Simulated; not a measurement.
## Run report: C$_{3}$H$_{10}$FNOSi, molecular dynamics (part 1 of 5)

C$_{3}$H$_{10}$FNOSi, computed with RHF/cc-pVDZ.

It belongs to a series of runs on one base structure; here: dynamics from the highest image of the converged band.

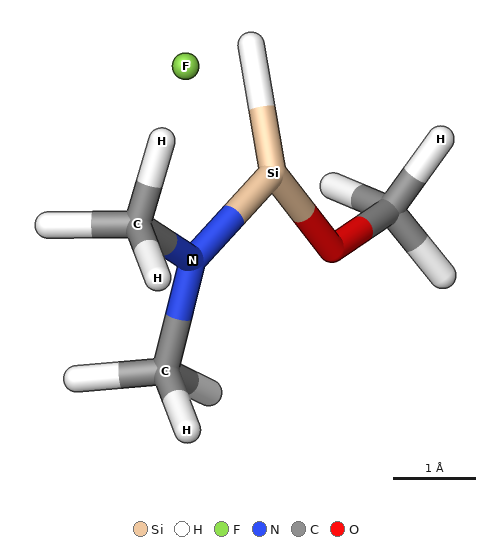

Fig. 1: The starting structure (stick view, seen at a tilt).

## Input
```yaml
crystal:
  periodic: [false, false, false]
  atoms:
    - { symbol: Si, position_ang: [-0.363938, 0.19503, 0.391046] }
    - { symbol: H, position_ang: [1.157174, -0.285711, 0.53985] }
    - { symbol: F, position_ang: [1.157554, -0.779875, -0.575215] }
    - { symbol: "N", position_ang: [-0.945617, 1.548731, -0.455576] }
    - { symbol: C, position_ang: [-2.105209, 1.551909, -1.331394] }
    - { symbol: H, position_ang: [-2.599102, 0.585386, -1.302858] }
    - { symbol: H, position_ang: [-2.821175, 2.318598, -1.019048] }
    - { symbol: H, position_ang: [-1.810076, 1.765109, -2.363947] }
    - { symbol: C, position_ang: [-0.215499, 2.802424, -0.436987] }
    - { symbol: H, position_ang: [0.165579, 3.054203, -1.431546] }
    - { symbol: H, position_ang: [-0.857885, 3.622494, -0.101549] }
    - { symbol: H, position_ang: [0.635154, 2.742708, 0.242847] }
    - { symbol: O, position_ang: [-1.567605, -0.931121, 0.277327] }
    - { symbol: C, position_ang: [-1.450467, -2.293322, 0.611117] }
    - { symbol: H, position_ang: [-0.861088, -2.436843, 1.520408] }
    - { symbol: H, position_ang: [-2.451685, -2.686777, 0.779444] }
    - { symbol: H, position_ang: [-0.978515, -2.845344, -0.201721] }
basis:
  gaussian: { orbitals: cc-pVDZ }
hamiltonian:
  xc: hf
md:
  timestep: 0.5
  n_steps: 200
  ensemble: nve
  temperature: 100.0
  initial_velocities: maxwell_boltzmann
  seed: 9529
```

Hardware: 4 threads of Intel Xeon (Sapphire Rapids), 32 GiB of memory available, shared host.

Command:
```bash
dft run input.yaml --threads 4 --pin off --max-ram 5120MiB --backend cpu --events-out ev --progress --plain --runs-dir out
```

## Log
```
Engine: dft, x86_64-unknown-linux-gnu
Functional definition: HF
  exchange = exact_x
  correlation = 0
1618 factors; integrals over basis functions are off by at most 4.7e-4 eV
mean field evaluation 1: about -17331.0592 eV, gradient 4.4e1 eV
mean field evaluation 2: about -17331.3053 eV, gradient 4.4e1 eV
mean field evaluation 4: about -17335.7532 eV, gradient 4.7e0 eV
mean field evaluation 8: about -17335.8297 eV, gradient 1.1e-1 eV
mean field -17335.82982436 eV, -637.0799953976 hartree, gradient 4.4e-5 eV, S^2 0.000000; 0 other end points of the search recorded, 0 dependent functions left out
the calculation of the forces begins
reference -17335.82982436 eV, -637.0799953976 hartree; 33, 33 occupied and 119, 119 virtual orbitals, 1618 factors
md step     0: t =     0.00 fs  T =   100.0 K  F+E_penalty+E_count = -17335.82982436 eV  E_kin = 0.193890 eV  conserved = -17335.63593436 eV  (38 SCF iters)
these checks for a lower state are left out or cut short: starts, cluster_reference, orbital_swaps, neighbouring_geometries, increment
1618 factors; integrals over basis functions are off by at most 4.7e-4 eV
mean field evaluation 16: about -17335.8270 eV, gradient 1.2e-3 eV
mean field -17335.82702262 eV, -637.0798924357 hartree, gradient 7.7e-5 eV, S^2 0.000000; 0 other end points of the search recorded, 0 dependent functions left out
the calculation of the forces begins
reference -17335.82702262 eV, -637.0798924357 hartree; 33, 33 occupied and 119, 119 virtual orbitals, 1618 factors
md step     1: t =     0.50 fs  T =    98.6 K  F+E_penalty+E_count = -17335.82702262 eV  E_kin = 0.191132 eV  conserved = -17335.63589087 eV  (39 SCF iters)
[... from here on the SCF iterations and repeated set-up lines of each step are left out, up to the last step ...]
md step     2: t =     1.00 fs  T =    94.7 K  F+E_penalty+E_count = -17335.81930990 eV  E_kin = 0.183536 eV  conserved = -17335.63577368 eV  (38 SCF iters)
md step     3: t =     1.50 fs  T =    89.2 K  F+E_penalty+E_count = -17335.80852496 eV  E_kin = 0.172907 eV  conserved = -17335.63561775 eV  (39 SCF iters)
md step     4: t =     2.00 fs  T =    83.4 K  F+E_penalty+E_count = -17335.79711927 eV  E_kin = 0.161652 eV  conserved = -17335.63546682 eV  (39 SCF iters)
md step     5: t =     2.50 fs  T =    78.5 K  F+E_penalty+E_count = -17335.78747281 eV  E_kin = 0.152115 eV  conserved = -17335.63535822 eV  (29 SCF iters)
md step     6: t =     3.00 fs  T =    75.3 K  F+E_penalty+E_count = -17335.78131234 eV  E_kin = 0.146003 eV  conserved = -17335.63530919 eV  (29 SCF iters)
md step     7: t =     3.50 fs  T =    74.3 K  F+E_penalty+E_count = -17335.77944061 eV  E_kin = 0.144129 eV  conserved = -17335.63531150 eV  (29 SCF iters)
md step     8: t =     4.00 fs  T =    75.6 K  F+E_penalty+E_count = -17335.78186507 eV  E_kin = 0.146530 eV  conserved = -17335.63533499 eV  (40 SCF iters)
md step     9: t =     4.50 fs  T =    78.9 K  F+E_penalty+E_count = -17335.78826990 eV  E_kin = 0.152931 eV  conserved = -17335.63533903 eV  (40 SCF iters)
md step    10: t =     5.00 fs  T =    84.3 K  F+E_penalty+E_count = -17335.79865651 eV  E_kin = 0.163370 eV  conserved = -17335.63528641 eV  (41 SCF iters)
md step    11: t =     5.50 fs  T =    92.2 K  F+E_penalty+E_count = -17335.81393240 eV  E_kin = 0.178776 eV  conserved = -17335.63515613 eV  (41 SCF iters)
md step    12: t =     6.00 fs  T =   103.8 K  F+E_penalty+E_count = -17335.83625154 eV  E_kin = 0.201301 eV  conserved = -17335.63495079 eV  (40 SCF iters)
md step    13: t =     6.50 fs  T =   120.8 K  F+E_penalty+E_count = -17335.86898795 eV  E_kin = 0.234290 eV  conserved = -17335.63469785 eV  (41 SCF iters)
md step    14: t =     7.00 fs  T =   145.4 K  F+E_penalty+E_count = -17335.91632587 eV  E_kin = 0.281882 eV  conserved = -17335.63444384 eV  (39 SCF iters)
md step    15: t =     7.50 fs  T =   179.6 K  F+E_penalty+E_count = -17335.98255948 eV  E_kin = 0.348316 eV  conserved = -17335.63424316 eV  (40 SCF iters)
md step    16: t =     8.00 fs  T =   225.5 K  F+E_penalty+E_count = -17336.07128177 eV  E_kin = 0.437139 eV  conserved = -17335.63414313 eV  (40 SCF iters)
md step    17: t =     8.50 fs  T =   283.9 K  F+E_penalty+E_count = -17336.18468324 eV  E_kin = 0.550512 eV  conserved = -17335.63417127 eV  (40 SCF iters)
md step    18: t =     9.00 fs  T =   355.3 K  F+E_penalty+E_count = -17336.32314816 eV  E_kin = 0.688819 eV  conserved = -17335.63432930 eV  (40 SCF iters)
md step    19: t =     9.50 fs  T =   438.7 K  F+E_penalty+E_count = -17336.48523637 eV  E_kin = 0.850642 eV  conserved = -17335.63459402 eV  (64 SCF iters)
md step    20: t =    10.00 fs  T =   532.8 K  F+E_penalty+E_count = -17336.66801254 eV  E_kin = 1.033083 eV  conserved = -17335.63492915 eV  (38 SCF iters)
md step    21: t =    10.50 fs  T =   635.5 K  F+E_penalty+E_count = -17336.86755089 eV  E_kin = 1.232247 eV  conserved = -17335.63530348 eV  (38 SCF iters)
md step    22: t =    11.00 fs  T =   744.6 K  F+E_penalty+E_count = -17337.07937004 eV  E_kin = 1.443664 eV  conserved = -17335.63570649 eV  (38 SCF iters)
md step    23: t =    11.50 fs  T =   857.4 K  F+E_penalty+E_count = -17337.29858689 eV  E_kin = 1.662434 eV  conserved = -17335.63615306 eV  (38 SCF iters)
md step    24: t =    12.00 fs  T =   971.2 K  F+E_penalty+E_count = -17337.51973637 eV  E_kin = 1.883066 eV  conserved = -17335.63667032 eV  (38 SCF iters)
md step    25: t =    12.50 fs  T =  1082.7 K  F+E_penalty+E_count = -17337.73643842 eV  E_kin = 2.099167 eV  conserved = -17335.63727094 eV  (37 SCF iters)
md step    26: t =    13.00 fs  T =  1188.0 K  F+E_penalty+E_count = -17337.94126634 eV  E_kin = 2.303339 eV  conserved = -17335.63792727 eV  (36 SCF iters)
md step    27: t =    13.50 fs  T =  1283.0 K  F+E_penalty+E_count = -17338.12613935 eV  E_kin = 2.487573 eV  conserved = -17335.63856675 eV  (37 SCF iters)
md step    28: t =    14.00 fs  T =  1363.8 K  F+E_penalty+E_count = -17338.28329290 eV  E_kin = 2.644199 eV  conserved = -17335.63909404 eV  (38 SCF iters)
md step    29: t =    14.50 fs  T =  1427.2 K  F+E_penalty+E_count = -17338.40655173 eV  E_kin = 2.767129 eV  conserved = -17335.63942238 eV  (38 SCF iters)
md step    30: t =    15.00 fs  T =  1471.4 K  F+E_penalty+E_count = -17338.49248059 eV  E_kin = 2.852978 eV  conserved = -17335.63950261 eV  (39 SCF iters)
md step    31: t =    15.50 fs  T =  1496.6 K  F+E_penalty+E_count = -17338.54103635 eV  E_kin = 2.901702 eV  conserved = -17335.63933458 eV  (39 SCF iters)
md step    32: t =    16.00 fs  T =  1504.2 K  F+E_penalty+E_count = -17338.55554937 eV  E_kin = 2.916583 eV  conserved = -17335.63896601 eV  (39 SCF iters)
md step    33: t =    16.50 fs  T =  1497.5 K  F+E_penalty+E_count = -17338.54205901 eV  E_kin = 2.903584 eV  conserved = -17335.63847513 eV  (39 SCF iters)
md step    34: t =    17.00 fs  T =  1480.3 K  F+E_penalty+E_count = -17338.50819774 eV  E_kin = 2.870245 eV  conserved = -17335.63795264 eV  (39 SCF iters)
md step    35: t =    17.50 fs  T =  1456.7 K  F+E_penalty+E_count = -17338.46188152 eV  E_kin = 2.824400 eV  conserved = -17335.63748184 eV  (39 SCF iters)
md step    36: t =    18.00 fs  T =  1430.2 K  F+E_penalty+E_count = -17338.41009425 eV  E_kin = 2.772971 eV  conserved = -17335.63712318 eV  (39 SCF iters)
md step    37: t =    18.50 fs  T =  1403.4 K  F+E_penalty+E_count = -17338.35801472 eV  E_kin = 2.721111 eV  conserved = -17335.63690377 eV  (38 SCF iters)
md step    38: t =    19.00 fs  T =  1378.0 K  F+E_penalty+E_count = -17338.30865289 eV  E_kin = 2.671835 eV  conserved = -17335.63681827 eV  (37 SCF iters)
md step    39: t =    19.50 fs  T =  1354.5 K  F+E_penalty+E_count = -17338.26301184 eV  E_kin = 2.626185 eV  conserved = -17335.63682706 eV  (36 SCF iters)
md step    40: t =    20.00 fs  T =  1332.6 K  F+E_penalty+E_count = -17338.22068741 eV  E_kin = 2.583806 eV  conserved = -17335.63688138 eV  (36 SCF iters)
md step    41: t =    20.50 fs  T =  1311.9 K  F+E_penalty+E_count = -17338.18064130 eV  E_kin = 2.543704 eV  conserved = -17335.63693689 eV  (36 SCF iters)
md step    42: t =    21.00 fs  T =  1291.9 K  F+E_penalty+E_count = -17338.14190356 eV  E_kin = 2.504936 eV  conserved = -17335.63696727 eV  (35 SCF iters)
md step    43: t =    21.50 fs  T =  1272.4 K  F+E_penalty+E_count = -17338.10399008 eV  E_kin = 2.467019 eV  conserved = -17335.63697140 eV  (39 SCF iters)
md step    44: t =    22.00 fs  T =  1253.3 K  F+E_penalty+E_count = -17338.06692904 eV  E_kin = 2.429958 eV  conserved = -17335.63697131 eV  (39 SCF iters)
md step    45: t =    22.50 fs  T =  1234.7 K  F+E_penalty+E_count = -17338.03092063 eV  E_kin = 2.393917 eV  conserved = -17335.63700408 eV  (40 SCF iters)
md step    46: t =    23.00 fs  T =  1216.5 K  F+E_penalty+E_count = -17337.99576398 eV  E_kin = 2.358655 eV  conserved = -17335.63710901 eV  (39 SCF iters)
md step    47: t =    23.50 fs  T =  1198.1 K  F+E_penalty+E_count = -17337.96025551 eV  E_kin = 2.322941 eV  conserved = -17335.63731420 eV  (40 SCF iters)
md step    48: t =    24.00 fs  T =  1178.1 K  F+E_penalty+E_count = -17337.92176284 eV  E_kin = 2.284134 eV  conserved = -17335.63762883 eV  (39 SCF iters)
md step    49: t =    24.50 fs  T =  1154.3 K  F+E_penalty+E_count = -17337.87610088 eV  E_kin = 2.238058 eV  conserved = -17335.63804311 eV  (35 SCF iters)
md step    50: t =    25.00 fs  T =  1123.9 K  F+E_penalty+E_count = -17337.81772158 eV  E_kin = 2.179187 eV  conserved = -17335.63853479 eV  (36 SCF iters)
md step    51: t =    25.50 fs  T =  1083.6 K  F+E_penalty+E_count = -17337.74013158 eV  E_kin = 2.101057 eV  conserved = -17335.63907478 eV  (36 SCF iters)
md step    52: t =    26.00 fs  T =  1029.9 K  F+E_penalty+E_count = -17337.63645439 eV  E_kin = 1.996830 eV  conserved = -17335.63962412 eV  (36 SCF iters)
md step    53: t =    26.50 fs  T =   959.3 K  F+E_penalty+E_count = -17337.50018643 eV  E_kin = 1.860072 eV  conserved = -17335.64011424 eV  (38 SCF iters)
md step    54: t =    27.00 fs  T =   869.6 K  F+E_penalty+E_count = -17337.32645467 eV  E_kin = 1.686040 eV  conserved = -17335.64041474 eV  (35 SCF iters)
md step    55: t =    27.50 fs  T =   760.2 K  F+E_penalty+E_count = -17337.11429146 eV  E_kin = 1.474014 eV  conserved = -17335.64027752 eV  (35 SCF iters)
md step    56: t =    28.00 fs  T =   634.9 K  F+E_penalty+E_count = -17336.87043660 eV  E_kin = 1.231099 eV  conserved = -17335.63933714 eV  (35 SCF iters)
md step    57: t =    28.50 fs  T =   503.9 K  F+E_penalty+E_count = -17336.61437348 eV  E_kin = 0.977039 eV  conserved = -17335.63733459 eV  (33 SCF iters)
md step    58: t =    29.00 fs  T =   385.5 K  F+E_penalty+E_count = -17336.38184206 eV  E_kin = 0.747519 eV  conserved = -17335.63432282 eV  (35 SCF iters)
md step    59: t =    29.50 fs  T =   304.9 K  F+E_penalty+E_count = -17336.22227899 eV  E_kin = 0.591096 eV  conserved = -17335.63118269 eV  (35 SCF iters)
md step    60: t =    30.00 fs  T =   286.5 K  F+E_penalty+E_count = -17336.18485653 eV  E_kin = 0.555427 eV  conserved = -17335.62942961 eV  (35 SCF iters)
md step    61: t =    30.50 fs  T =   343.4 K  F+E_penalty+E_count = -17336.29610311 eV  E_kin = 0.665842 eV  conserved = -17335.63026081 eV  (35 SCF iters)
md step    62: t =    31.00 fs  T =   469.2 K  F+E_penalty+E_count = -17336.54318883 eV  E_kin = 0.909736 eV  conserved = -17335.63345255 eV  (35 SCF iters)
md step    63: t =    31.50 fs  T =   639.7 K  F+E_penalty+E_count = -17336.87771959 eV  E_kin = 1.240255 eV  conserved = -17335.63746466 eV  (34 SCF iters)
md step    64: t =    32.00 fs  T =   823.9 K  F+E_penalty+E_count = -17337.23812124 eV  E_kin = 1.597439 eV  conserved = -17335.64068234 eV  (34 SCF iters)
md step    65: t =    32.50 fs  T =   995.9 K  F+E_penalty+E_count = -17337.57341065 eV  E_kin = 1.931034 eV  conserved = -17335.64237672 eV  (33 SCF iters)
md step    66: t =    33.00 fs  T =  1140.8 K  F+E_penalty+E_count = -17337.85458594 eV  E_kin = 2.211881 eV  conserved = -17335.64270503 eV  (33 SCF iters)
md step    67: t =    33.50 fs  T =  1253.7 K  F+E_penalty+E_count = -17338.07303579 eV  E_kin = 2.430820 eV  conserved = -17335.64221570 eV  (33 SCF iters)
md step    68: t =    34.00 fs  T =  1336.5 K  F+E_penalty+E_count = -17338.23280326 eV  E_kin = 2.591382 eV  conserved = -17335.64142110 eV  (34 SCF iters)
md step    69: t =    34.50 fs  T =  1393.7 K  F+E_penalty+E_count = -17338.34295176 eV  E_kin = 2.702303 eV  conserved = -17335.64064878 eV  (33 SCF iters)
md step    70: t =    35.00 fs  T =  1430.0 K  F+E_penalty+E_count = -17338.41269300 eV  E_kin = 2.772668 eV  conserved = -17335.64002483 eV  (34 SCF iters)
md step    71: t =    35.50 fs  T =  1449.2 K  F+E_penalty+E_count = -17338.44943340 eV  E_kin = 2.809892 eV  conserved = -17335.63954091 eV  (33 SCF iters)
md step    72: t =    36.00 fs  T =  1454.2 K  F+E_penalty+E_count = -17338.45874802 eV  E_kin = 2.819607 eV  conserved = -17335.63914101 eV  (33 SCF iters)
md step    73: t =    36.50 fs  T =  1447.4 K  F+E_penalty+E_count = -17338.44516716 eV  E_kin = 2.806399 eV  conserved = -17335.63876804 eV  (33 SCF iters)
md step    74: t =    37.00 fs  T =  1431.0 K  F+E_penalty+E_count = -17338.41301803 eV  E_kin = 2.774629 eV  conserved = -17335.63838953 eV  (34 SCF iters)
md step    75: t =    37.50 fs  T =  1407.4 K  F+E_penalty+E_count = -17338.36689314 eV  E_kin = 2.728887 eV  conserved = -17335.63800569 eV  (35 SCF iters)
md step    76: t =    38.00 fs  T =  1379.1 K  F+E_penalty+E_count = -17338.31162509 eV  E_kin = 2.673983 eV  conserved = -17335.63764180 eV  (36 SCF iters)
md step    77: t =    38.50 fs  T =  1348.5 K  F+E_penalty+E_count = -17338.25188495 eV  E_kin = 2.614554 eV  conserved = -17335.63733121 eV  (38 SCF iters)
md step    78: t =    39.00 fs  T =  1317.5 K  F+E_penalty+E_count = -17338.19165729 eV  E_kin = 2.554558 eV  conserved = -17335.63709906 eV  (38 SCF iters)
md step    79: t =    39.50 fs  T =  1287.8 K  F+E_penalty+E_count = -17338.13385477 eV  E_kin = 2.496906 eV  conserved = -17335.63694879 eV  (38 SCF iters)
md step    80: t =    40.00 fs  T =  1260.2 K  F+E_penalty+E_count = -17338.08025754 eV  E_kin = 2.443393 eV  conserved = -17335.63686422 eV  (34 SCF iters)
md step    81: t =    40.50 fs  T =  1235.2 K  F+E_penalty+E_count = -17338.03178573 eV  E_kin = 2.394977 eV  conserved = -17335.63680837 eV  (34 SCF iters)
md step    82: t =    41.00 fs  T =  1213.2 K  F+E_penalty+E_count = -17337.98902086 eV  E_kin = 2.352272 eV  conserved = -17335.63674892 eV  (34 SCF iters)
md step    83: t =    41.50 fs  T =  1194.5 K  F+E_penalty+E_count = -17337.95272996 eV  E_kin = 2.316066 eV  conserved = -17335.63666404 eV  (35 SCF iters)
md step    84: t =    42.00 fs  T =  1179.9 K  F+E_penalty+E_count = -17337.92420567 eV  E_kin = 2.287651 eV  conserved = -17335.63655515 eV  (35 SCF iters)
md step    85: t =    42.50 fs  T =  1170.1 K  F+E_penalty+E_count = -17337.90524245 eV  E_kin = 2.268791 eV  conserved = -17335.63645140 eV  (34 SCF iters)
md step    86: t =    43.00 fs  T =  1166.3 K  F+E_penalty+E_count = -17337.89768065 eV  E_kin = 2.261272 eV  conserved = -17335.63640854 eV  (37 SCF iters)
md step    87: t =    43.50 fs  T =  1168.7 K  F+E_penalty+E_count = -17337.90255019 eV  E_kin = 2.266050 eV  conserved = -17335.63650043 eV  (37 SCF iters)
md step    88: t =    44.00 fs  T =  1177.0 K  F+E_penalty+E_count = -17337.91894348 eV  E_kin = 2.282136 eV  conserved = -17335.63680754 eV  (36 SCF iters)
md step    89: t =    44.50 fs  T =  1189.0 K  F+E_penalty+E_count = -17337.94279958 eV  E_kin = 2.305391 eV  conserved = -17335.63740858 eV  (36 SCF iters)
md step    90: t =    45.00 fs  T =  1200.4 K  F+E_penalty+E_count = -17337.96577790 eV  E_kin = 2.327413 eV  conserved = -17335.63836535 eV  (37 SCF iters)
md step    91: t =    45.50 fs  T =  1204.2 K  F+E_penalty+E_count = -17337.97444163 eV  E_kin = 2.334738 eV  conserved = -17335.63970323 eV  (36 SCF iters)
md step    92: t =    46.00 fs  T =  1190.7 K  F+E_penalty+E_count = -17337.95009698 eV  E_kin = 2.308735 eV  conserved = -17335.64136245 eV  (37 SCF iters)
md step    93: t =    46.50 fs  T =  1148.6 K  F+E_penalty+E_count = -17337.87005193 eV  E_kin = 2.226956 eV  conserved = -17335.64309642 eV  (37 SCF iters)
md step    94: t =    47.00 fs  T =  1066.3 K  F+E_penalty+E_count = -17337.71174492 eV  E_kin = 2.067403 eV  conserved = -17335.64434206 eV  (37 SCF iters)
md step    95: t =    47.50 fs  T =   937.3 K  F+E_penalty+E_count = -17337.46149329 eV  E_kin = 1.817313 eV  conserved = -17335.64418056 eV  (37 SCF iters)
md step    96: t =    48.00 fs  T =   766.6 K  F+E_penalty+E_count = -17337.12797843 eV  E_kin = 1.486313 eV  conserved = -17335.64166549 eV  (38 SCF iters)
md step    97: t =    48.50 fs  T =   576.8 K  F+E_penalty+E_count = -17336.75509394 eV  E_kin = 1.118371 eV  conserved = -17335.63672270 eV  (38 SCF iters)
md step    98: t =    49.00 fs  T =   407.4 K  F+E_penalty+E_count = -17336.42098438 eV  E_kin = 0.789835 eV  conserved = -17335.63114910 eV  (39 SCF iters)
md step    99: t =    49.50 fs  T =   300.2 K  F+E_penalty+E_count = -17336.21028308 eV  E_kin = 0.582148 eV  conserved = -17335.62813479 eV  (40 SCF iters)
md step   100: t =    50.00 fs  T =   277.8 K  F+E_penalty+E_count = -17336.16814655 eV  E_kin = 0.538550 eV  conserved = -17335.62959675 eV  (40 SCF iters)
md step   101: t =    50.50 fs  T =   329.5 K  F+E_penalty+E_count = -17336.27303503 eV  E_kin = 0.638843 eV  conserved = -17335.63419202 eV  (40 SCF iters)
md step   102: t =    51.00 fs  T =   420.9 K  F+E_penalty+E_count = -17336.45487073 eV  E_kin = 0.816021 eV  conserved = -17335.63884987 eV  (40 SCF iters)
md step   103: t =    51.50 fs  T =   514.4 K  F+E_penalty+E_count = -17336.63891672 eV  E_kin = 0.997384 eV  conserved = -17335.64153278 eV  (38 SCF iters)
md step   104: t =    52.00 fs  T =   585.6 K  F+E_penalty+E_count = -17336.77738481 eV  E_kin = 1.135354 eV  conserved = -17335.64203039 eV  (39 SCF iters)
md step   105: t =    52.50 fs  T =   626.2 K  F+E_penalty+E_count = -17336.85519694 eV  E_kin = 1.214078 eV  conserved = -17335.64111857 eV  (38 SCF iters)
md step   106: t =    53.00 fs  T =   639.8 K  F+E_penalty+E_count = -17336.88007556 eV  E_kin = 1.240416 eV  conserved = -17335.63965908 eV  (40 SCF iters)
md step   107: t =    53.50 fs  T =   635.3 K  F+E_penalty+E_count = -17336.87000610 eV  E_kin = 1.231784 eV  conserved = -17335.63822191 eV  (39 SCF iters)
md step   108: t =    54.00 fs  T =   622.6 K  F+E_penalty+E_count = -17336.84431399 eV  E_kin = 1.207240 eV  conserved = -17335.63707371 eV  (39 SCF iters)
md step   109: t =    54.50 fs  T =   610.1 K  F+E_penalty+E_count = -17336.81911043 eV  E_kin = 1.182831 eV  conserved = -17335.63627978 eV  (39 SCF iters)
md step   110: t =    55.00 fs  T =   603.5 K  F+E_penalty+E_count = -17336.80583351 eV  E_kin = 1.170032 eV  conserved = -17335.63580156 eV  (39 SCF iters)
```

Time and hardware: the run behind this (17 atoms in its input) took 5.7 min on 4 threads of Intel Xeon Platinum 8488C (Sapphire Rapids). The machine was shared, and the program was a development build.
